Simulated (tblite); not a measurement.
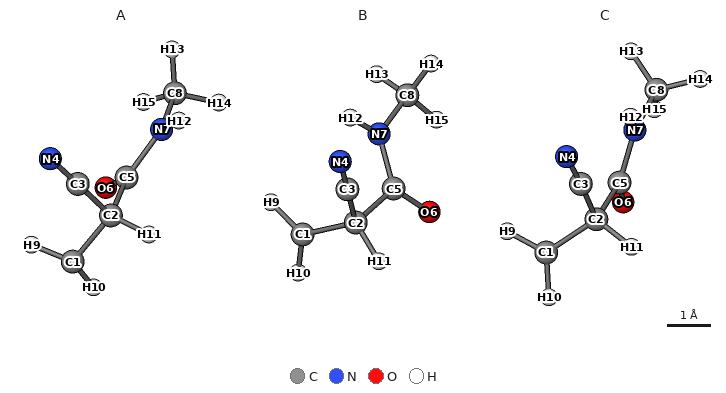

3 geometries from one relaxation of C₅H₇N₂O (multiplicity 2), in shuffled order. The picture is a ball-and-stick view, seen from a free direction.

Level of theory: GFN2-xTB geometry optimisation, gas phase in tblite 0.8.0. 

Q: Order the frames from highest to lowest energy.

A: A, C, B. They are steps 0, 139, 211, at +91.3 kJ/mol, +10.9 kJ/mol relative to the last. The atom that moves furthest after the best rigid fit is O6 (2.08 Å). Largest moves by element: O 2.08 Å, H 1.74 Å, N 1.18 Å, C 0.74 Å. Some distances before and after: C2–C5 1.474 → 1.573 Å, C5–N7 1.413 → 1.341 Å, C5–O6 1.277 → 1.205 Å, C1–C2 1.517 → 1.469 Å. Among the angles between lasting bonds that change: C2–C5–N7 125.0° → 113.2°, O6–C5–N7 117.0° → 125.8°, C2–C1–H9 111.7° → 120.2°. Among other motions, groups turn about C2–C5 by about 105°. Over 211 geometry steps the energy falls by 91.3 kJ/mol.

Timing: the GFN2-xTB geometry optimisation behind this (15 atoms in its input) needed 0.98 s on one thread of Arm Neoverse V2, with a peak memory of 0.18 GiB. The host was shared, so the time is rough.
